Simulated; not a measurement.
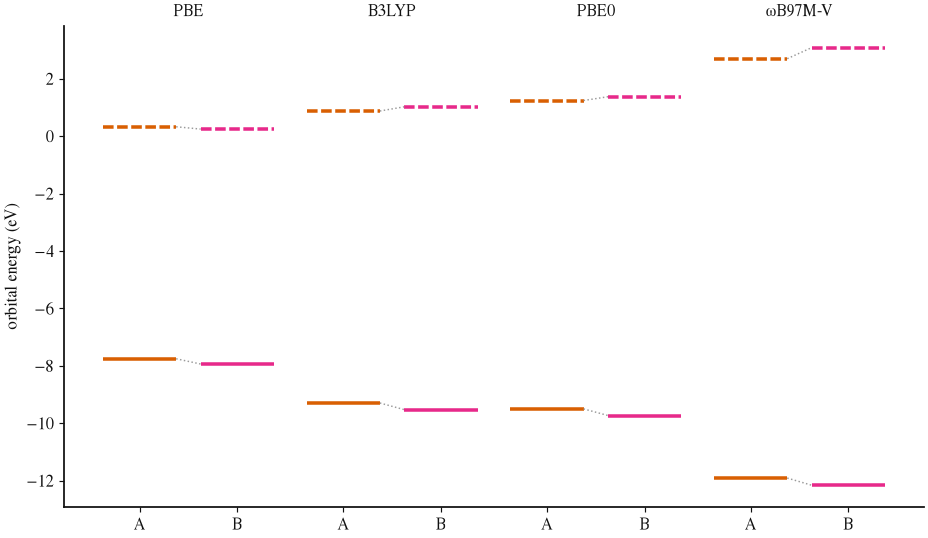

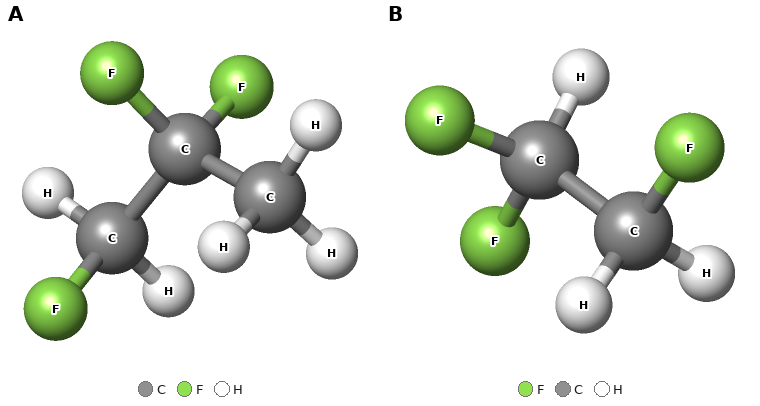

One change: A, C₃H₅F₃ (SMILES CC(F)(F)CF), becomes B, C₂H₃F₃ (SMILES FCC(F)F). CH₃ on C is replaced by H. HOMO (solid) and LUMO (dashed) computed in def2-TZVPP at PBE0-D4/def2-TZVP geometries, both minima by their frequencies, gas phase. Empty levels above zero depend strongly on the basis.

Q: What does the change do to HOMO and LUMO?

A: PBE: the HOMO falls by 0.18 eV, the LUMO falls by 0.08 eV, and the separation goes from 8.08 to 8.18 eV. B3LYP: the HOMO falls by 0.23 eV, the LUMO rises by 0.15 eV, and the separation goes from 10.17 to 10.55 eV. PBE0: the HOMO falls by 0.23 eV, the LUMO rises by 0.13 eV, and the separation goes from 10.74 to 11.11 eV. ωB97M-V: the HOMO falls by 0.25 eV, the LUMO rises by 0.39 eV, and the separation goes from 14.61 to 15.25 eV.

Q: Do the functionals agree on the effect?

A: Not on every direction; the HOMO shift lies between −0.25 and −0.18 eV and the LUMO shift between −0.08 and 0.39 eV, while the separations themselves differ by up to 7.1 eV between functionals.

Caveats: one conformer of each flexible molecule.
